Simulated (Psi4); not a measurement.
**HSE06/def2-SVPD run of BHOF2 (difluorohydroxyborane)**

What is the vertical ionisation energy of BHOF2 (difluorohydroxyborane) at HSE06/def2-SVPD? Input form: a Python script.

The calculation is run with Psi4 1.11.

### 1 Starting point

BHOF2: 5 atoms, total charge 0, spin state singlet. As SMILES, `OB(F)F`. The coordinates come from a PBE0-D4/def2-TZVP relaxation.

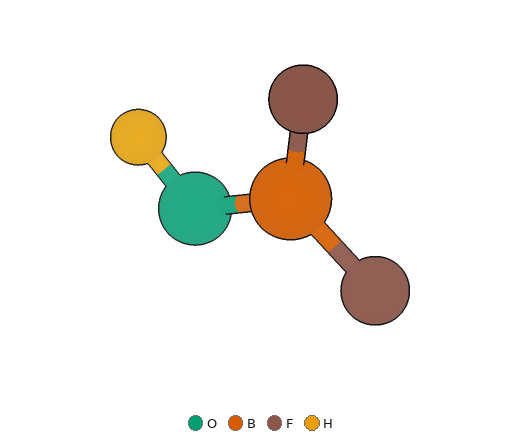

The structure, seen from a chosen angle (oxygen teal, boron orange, fluorine brown, hydrogen amber).

### 2 Energy and gradient at HSE06/def2-SVPD

Input file bf2ho.xyz:

```xyz
5
BF2HO
O      0.038630     1.000750     0.174310
B      0.105760    -0.342460     0.137210
F      0.731030    -0.986880     1.100700
F     -0.439530    -1.051930    -0.843330
H     -0.435890     1.380520    -0.568880
```

Input file run.py:

```python
import psi4

psi4.set_memory('2200 MB')
psi4.set_num_threads(1)
psi4.set_output_file('output.dat', False)

with open('bf2ho.xyz') as f:
    atoms = ''.join(f.readlines()[2:])
geom = psi4.geometry('0 1\n' + atoms + 'symmetry c1\nno_reorient\nno_com')

options = {'basis': 'def2-SVPD', 'puream': True, 'e_convergence': 1e-09, 'd_convergence': 1e-08, 'scf_type': 'pk', 'dft_radial_points': 99, 'dft_spherical_points': 590}
psi4.set_options(options)

result, w = psi4.gradient('hse06', return_wfn=True)
psi4.oeprop(w, 'MAYER_INDICES', 'MULLIKEN_CHARGES', 'LOWDIN_CHARGES', title='HSE06')
print('gradient / Eh bohr^-1')
print(result.np.round(6))
print(f'energy = {w.energy():.10f} Eh')
for k, v in sorted(psi4.core.scalar_variables().items()):
    print(f'{k:45s} {v:18.10f}')
```

On the command line:

```console
python run.py
```

output.dat:

```text
[...]
  Running in c1 symmetry.
[...]
  Nuclear repulsion =  112.725598717264262
[...]
  Multiplicity = 1
[...]
  Nalpha       = 16
  Nbeta        = 16
[...]
    Number of basis functions: 97
[...]
   @RKS iter   1:  -299.86085488053203   -3.31877e-01   7.73812e-03 ADIIS/DIIS
[...]
   @RKS iter  10:  -300.05658236707916   -2.52385e-11   8.30062e-09 DIIS
[...]
    Orbital Energies [Eh]
    ---------------------
    Doubly Occupied:
       1A    -24.791261     2A    -24.785638     3A    -19.250421
       4A     -6.915395     5A     -1.248189     6A     -1.218160
       7A     -1.065700     8A     -0.616219     9A     -0.581065
      10A     -0.549862    11A     -0.512475    12A     -0.475347
      13A     -0.451750    14A     -0.438590    15A     -0.405232
      16A     -0.385367
[...]
  @RKS Final Energy:  -300.05658236707916
   => Energetics <=
    Nuclear Repulsion Energy =            112.7255987172642619
    One-Electron Energy =                -639.4440428073505700
    Two-Electron Energy =                 252.7303267102346069
    DFT Exchange-Correlation Energy =     -26.0684649872274399
    Empirical Dispersion Energy =           0.0000000000000000
    VV10 Nonlocal Energy =                  0.0000000000000000
    Total Energy =                       -300.0565823670791588
[...]
 Multipole Moments:
 ------------------------------------------------------------------------------------
     Multipole            Electronic (a.u.)      Nuclear  (a.u.)        Total (a.u.)
 ------------------------------------------------------------------------------------
 L = 1.  Multiply by 2.5417464519 to convert [e a0] to [Debye]
 Dipole X            :         -6.0517991            5.7172719           -0.3345271
 Dipole Y            :         20.6843724          -20.1729587            0.5114137
 Dipole Z            :         -7.7308710            7.2338338           -0.4970372
 Magnitude           :                                                    0.7877172
[...]
  -Total Gradient:
     Atom            X                  Y                   Z
    ------   -----------------  -----------------  -----------------
       1        0.000048217951     0.002847765460     0.000391094484
       2       -0.000162523575    -0.005910357257    -0.000917610466
       3       -0.001912826800     0.002266343965    -0.002915387670
       4        0.001636259389     0.002092988474     0.002936822927
       5        0.000385024121    -0.001307452118     0.000494210939
[...]
  Mulliken Charges: (a.u.)
   Center  Symbol    Alpha    Beta     Spin     Total
       1     O     4.17683  4.17683  0.00000 -0.35365
       2     B     2.03576  2.03576  0.00000  0.92849
       3     F     4.67539  4.67539  0.00000 -0.35079
       4     F     4.68605  4.68605  0.00000 -0.37210
       5     H     0.42598  0.42598  0.00000  0.14805
   Total alpha = 16.00000, Total beta = 16.00000, Total charge =  0.00000
  Lowdin Charges: (a.u.)
   Center  Symbol    Alpha    Beta     Spin     Total
       1     O     3.96800  3.96800  0.00000  0.06401
[...]
```

The script printed:

```text
gradient / Eh bohr^-1
[[ 4.800e-05  2.848e-03  3.910e-04]
 [-1.630e-04 -5.910e-03 -9.180e-04]
 [-1.913e-03  2.266e-03 -2.915e-03]
 [ 1.636e-03  2.093e-03  2.937e-03]
 [ 3.850e-04 -1.307e-03  4.940e-04]]
energy = -300.0565823671 Eh
CURRENT ENERGY                                   -300.0565823671
CURRENT REFERENCE ENERGY                         -300.0565823671
DD SOLVATION ENERGY                                 0.0000000000
DFT FUNCTIONAL TOTAL ENERGY                      -300.0565823671
DFT TOTAL ENERGY                                 -300.0565823671
DFT VV10 ENERGY                                     0.0000000000
DFT XC ENERGY                                     -26.0684649872
GRID ELECTRONS ALPHA                               16.0000001953
GRID ELECTRONS BETA                                16.0000001953
GRID ELECTRONS TOTAL                               32.0000003907
NUCLEAR REPULSION ENERGY                          112.7255987173
ONE-ELECTRON ENERGY                              -639.4440428074
PCM POLARIZATION ENERGY                             0.0000000000
PE ENERGY                                           0.0000000000
SCF ITERATION ENERGY                             -300.0565823671
SCF ITERATIONS                                     10.0000000000
SCF TOTAL ENERGY                                 -300.0565823671
TWO-ELECTRON ENERGY                               252.7303267102
XC GRID RADIAL POINTS                              99.0000000000
XC GRID SPHERICAL POINTS                          590.0000000000
XC GRID TOTAL POINTS                           283252.0000000000
```

Run time: 20 s. Hardware: 1 thread of AMD EPYC 9B45 (Zen 5), shared host; peak memory 1.2 GiB.

### 3 The doublet cation: a single-point energy at UHSE06/def2-SVPD

Input file calc.py:

```python
import psi4

psi4.set_memory('2200 MB')
psi4.set_num_threads(1)
psi4.core.set_output_file('run.log', False)

m = psi4.geometry("""
1 2
O      0.038630     1.000750     0.174310
B      0.105760    -0.342460     0.137210
F      0.731030    -0.986880     1.100700
F     -0.439530    -1.051930    -0.843330
H     -0.435890     1.380520    -0.568880
symmetry c1
""")

psi4.set_options({
    'basis': 'def2-SVPD',
    'reference': 'uks',
    'puream': True,
    'e_convergence': 1e-09,
    'd_convergence': 1e-08,
    'scf_type': 'pk',
    'dft_radial_points': 99,
    'dft_spherical_points': 590,
    'maxiter': 100,
})

energy_value, wavefunction = psi4.energy("HSE06", molecule=m, return_wfn=True)
print(f'total energy {energy_value:.8f} hartree = {energy_value * 27.211386:.5f} eV')
```

On the command line:

```console
python calc.py
```

run.log:

```text
[...]
  Running in c1 symmetry.
[...]
  Nuclear repulsion =  112.725598717264262
[...]
  Multiplicity = 2
[...]
  Nalpha       = 16
  Nbeta        = 15
[...]
    Number of basis functions: 97
[...]
   @UKS iter   1:  -299.39756915941956    1.31409e-01   5.87746e-03 ADIIS/DIIS
[...]
   @UKS iter  19:  -299.52969165029776   -1.95541e-11   1.85941e-09 DIIS
[...]
   @S^2 Observed:                7.567220879E-01
[...]
    Orbital Energies [Eh]
    ---------------------
    Alpha Occupied:
       1A    -25.156573     2A    -25.079076     3A    -19.649534
       4A     -7.242533     5A     -1.584786     6A     -1.514316
       7A     -1.438630     8A     -0.957924     9A     -0.910359
      10A     -0.874595    11A     -0.826001    12A     -0.814411
      13A     -0.796055    14A     -0.755336    15A     -0.734101
      16A     -0.724858
    Alpha Virtual:
      17A     -0.258882    18A     -0.239666    19A     -0.173720
      20A     -0.111029    21A     -0.099388    22A     -0.080216
      23A     -0.065829    24A     -0.052217    25A     -0.033544
[...]
  @UKS Final Energy:  -299.52969165029776
   => Energetics <=
    Nuclear Repulsion Energy =            112.7255987172642619
    One-Electron Energy =                -629.0070607836184990
    Two-Electron Energy =                 242.4739595863593991
    DFT Exchange-Correlation Energy =     -25.7221891703029257
    Empirical Dispersion Energy =           0.0000000000000000
    VV10 Nonlocal Energy =                  0.0000000000000000
    Total Energy =                       -299.5296916502977638
[...]
 Multipole Moments:
 ------------------------------------------------------------------------------------
     Multipole            Electronic (a.u.)      Nuclear  (a.u.)        Total (a.u.)
 ------------------------------------------------------------------------------------
 L = 1.  Multiply by 2.5417464519 to convert [e a0] to [Debye]
 Dipole X            :          0.0643818           -0.5864318           -0.5220500
 Dipole Y            :         -1.4726800            2.8269837            1.3543038
 Dipole Z            :         -0.0559511           -0.6583888           -0.7143399
 Magnitude           :                                                    1.6177009
[...]
```

The script printed:

```text
total energy -299.52969165 hartree = -8150.61806 eV
```

Run time: 34 s. Hardware: 1 thread of AMD EPYC 9B45 (Zen 5), shared host; peak memory 1.2 GiB.

### 4 Results

At HSE06/def2-SVPD:

| quantity | value |
| --- | --- |
| singlet BHOF2: total energy | -300.05658 Eh |
| singlet BHOF2: dipole moment | 2.00 D |
| singlet BHOF2: HOMO energy | -10.49 eV |
| singlet BHOF2: LUMO energy | -0.49 eV |
| singlet BHOF2: HOMO–LUMO gap | 10.00 eV |
| singlet BHOF2: largest force on an atom | 0.308 eV/Å |
| doublet cation: total energy | -299.52969 Eh |
| doublet cation: HOMO energy (highest over α and β) | -19.11 eV |
| doublet cation: LUMO energy (lowest over α and β) | -17.63 eV |
| doublet cation: ⟨S²⟩ | 0.757 |
| vertical ionisation energy (to the doublet cation) | 14.337 eV |

The vertical ionisation energy comes to 14.34 eV (331 kcal/mol). The largest force (singlet BHOF2) is 0.31 eV/Å: the shape isn't a stationary point for this species at this level. −ε(HOMO) before ionisation, 10.49 eV, is 3.85 eV below this ionisation energy.
